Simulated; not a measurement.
# The crystal structure of Tl₂Se

Tl₂Se (space group Fm3̄m, No. 225), with a = 7.325 Å. This is the relaxed structure, by PBEsol.

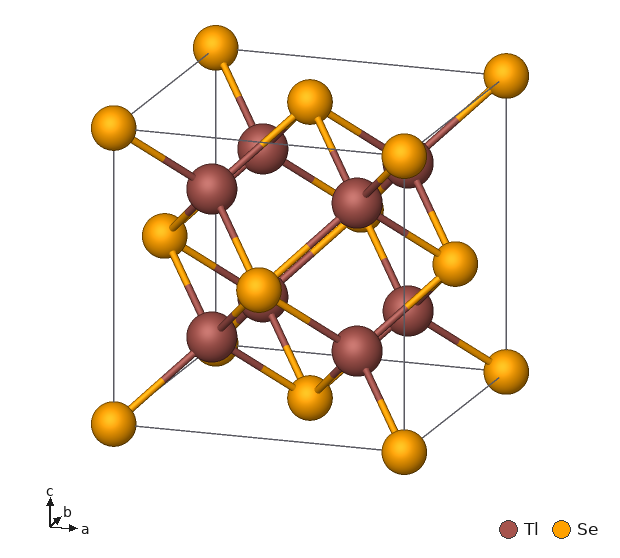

Thin lines mark the conventional cell.

Each Tl has four Se neighbours, 3.17 Å away, at the corners of a regular tetrahedron. The TlSe₄ tetrahedra share edges and corners with one another. Each Se is bound to eight Tl. The bonds link all atoms into one three-dimensional net.

With 4 formula units in a cell of 393.0 Å³ the density is 8.24 g/cm³. This arrangement was built for the calculation; it isn't taken from a measured crystal.

The run (cell relaxation, PBEsol, Tl2Se, 3 atoms, k-mesh 8×8×8, cutoff 420 eV) took 3.6 s on 2 threads of Intel Xeon 6975P-C (Granite Rapids), shared host.
